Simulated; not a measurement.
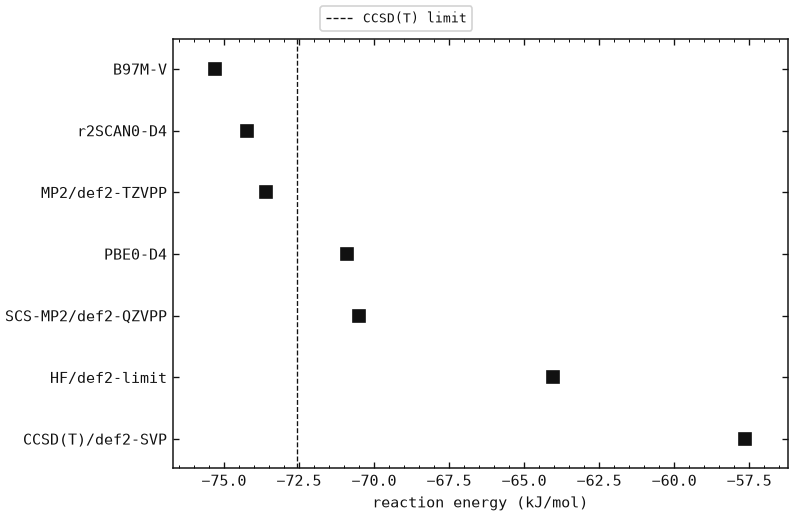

Electronic reaction energy of C₂H₇InO (C[CH2][InH][OH]) + SiH₄ ([SiH4]) → CH₇InOSi ([OH][InH][CH2][SiH3]) + CH₄ (C) (SMILES in brackets) at several levels (functionals in def2-TZVPP unless a basis is named), isolated molecules at PBE0-D4 triple-zeta geometries, minima by their frequencies, no zero-point or thermal terms. The line is frozen-core CCSD(T) at the basis limit (MP2 extrapolated from triple and quadruple zeta, plus CCSD(T) less MP2 in a smaller set). The distance of MP2/def2-TZVPP, SCS-MP2/def2-QZVPP and CCSD(T)/def2-SVP to the limit includes basis error. Core potentials past Kr.

Question: What do zero-point energy and temperature add?

Answer: Zero-point change 1.2 kJ/mol; at 298.15 K and 1 bar the CCSD(T) limit plus thermal terms gives an enthalpy of reaction of −70.0 and a free energy of −70.0 kJ/mol (harmonic PBE0-D4 modes, ideal gas).

Question: What range do the values span, the line included?

Answer: From −75.3 kJ/mol (B97M-V) to −57.6 kJ/mol (CCSD(T)/def2-SVP).

Known limits of this run: outer-core shells are correlated without core-valence functions, which makes the correlated values less sure; spin-orbit coupling is left out, and with In it can shift these values; one conformer of each flexible molecule.
